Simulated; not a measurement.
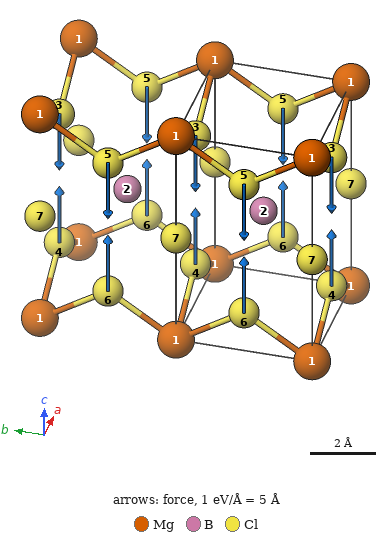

Starting geometry of a crystal of MgBCl₅ (a generated structure, set up in P4/mmm) (coarse preliminary run) with the computed forces as blue arrows. A ball-and-stick model of the cell of the calculation, repeated 1 × 2 × 1 with one cell outlined, seen from a free direction.

Method: DFT PBE, scalar-relativistic, plane waves, PAW. Settings: plane-wave cutoff 420 eV; k-point mesh 4 × 4 × 2; occupations gaussian; smearing width 0.1 eV; no spin polarisation; cell and atoms relaxed; force threshold 0.04 eV/Å; at most 70 steps.

### What follows when this structure is relaxed?

It isn't relaxed: the largest force vector, on Cl atoms, is 0.42 eV/Å. The atoms end up moving mostly along the starting forces (cosine between the two patterns 1.00). The energy falls by 0.159 eV per cell of the calculation in 7 accepted moves (9 points after the start). The largest force component goes from 0.42 to 0.004 eV/Å. The pressure goes from 1.93 to 0.05 GPa. The line search rejected the trial step at point 5 of the run, counted from 0. The SCF was repeated once at an unchanged geometry on a basis and grid sized afresh for the cell, which shifted the energy by 0.4 meV per cell of the calculation at most. The largest moves relative to the cell, 0.14 Å, are those of Cl3, Cl4, Cl5 and Cl6. Cl3 goes along −c. B and Mg stay in place. The drawn cell changes as follows: a = b 4.389 → 4.609 Å (+5.0 %), c 7.600 → 6.911 Å (−9.1 %); the volume changes by +0.2 %. Some distances before and after: Mg1–Cl3 2.609 → 2.708 Å. Bond angles that change, for instance: Mg1–Cl4–Mg1 114.6° → 116.6°. The space group stays P4/mmm (No. 123). The run took 20 s on 1 thread of Intel(R) Xeon(R) 6975P-C (Granite Rapids) (shared host), peak memory 0.44 GiB.

Limits of the set-up: the k-point mesh may be coarse for a cell with partly filled bands.
